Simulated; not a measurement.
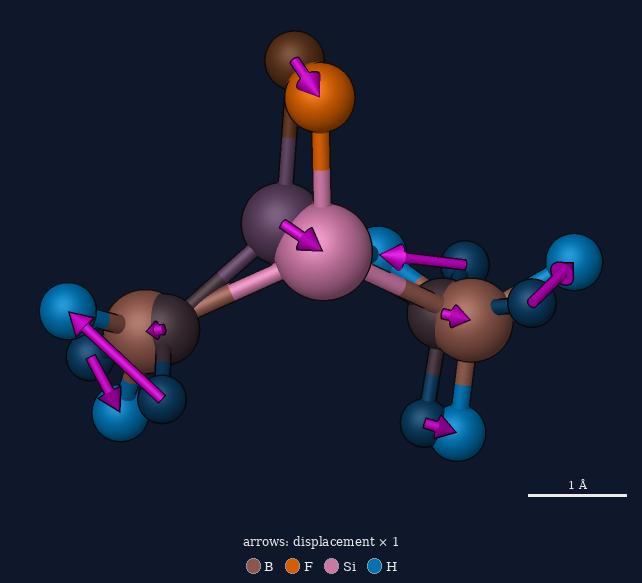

This is a relaxation of B2SiH5F. The starting structure is drawn faded, the final one solid; purple arrows show the displacements, at their true length. The two geometries are superimposed by the best rigid fit.

A ball-and-stick model, seen at a tilt.

All numbers below come from an electronic-structure code, RKS PBE-D4/def2-SVP.

The input:
```yaml
crystal:
  periodic: [false, false, false]
  atoms:
    - {symbol: B, position_ang: [-0.250767, 1.135719, -1.270911]}
    - {symbol: B, position_ang: [-0.127665, -0.955981, 0.963351]}
    - {symbol: F, position_ang: [2.487723, 0.715748, 0.036272]}
    - {symbol: Si, position_ang: [0.816942, 0.457788, -0.220723]}
    - {symbol: H, position_ang: [-0.525528, 0.595923, -2.305759]}
    - {symbol: H, position_ang: [-0.959494, 2.041739, -0.932688]}
    - {symbol: H, position_ang: [0.361818, -1.983531, 0.798892]}
    - {symbol: H, position_ang: [-1.246832, -1.044473, 0.714086]}
    - {symbol: H, position_ang: [-0.025285, -0.662190, 2.070467]}
basis:
  gaussian: {orbitals: def2-SVP}
hamiltonian: {xc: pbe, dispersion: d4}
relax: {f_tol: 0.03, max_steps: 250}
```

Command:
```bash
dft run in.yaml --threads 2 --pin off --events-out ev --progress --plain --max-ram 4352MiB
```

> Which element moves most?

Hydrogen: up to 1.33 Å, against 0.53 Å for silicon.

> What happened in the run?

The atom that moves furthest after the best rigid fit is H6 (1.33 Å). By element the largest moves are H 1.33 Å, Si 0.53 Å, F 0.53 Å, B 0.32 Å. Some distances before and after: Si4–H7 2.685 → 1.741 Å, B1–Si4 1.644 → 1.998 Å, B2–H7 1.150 → 1.372 Å, B2–Si4 2.072 → 1.907 Å. Bond angles that change, for instance: Si4–B2–H7 109.5° → 61.6°, B1–Si4–F3 131.9° → 112.1°, H8–B2–H9 108.4° → 124.1°. Among other motions, groups turn about B1–Si4 by about 60°. The energy falls by 50.2 kcal/mol in 28 accepted moves (29 points after the start). Largest force component: 7.2 eV/Å at the start, 0.016 eV/Å at the end. The line search rejected the trial step at point 23 of the run, counted from 0. The run took 40 s on 2 threads of Arm Neoverse V1, with other jobs on the host.
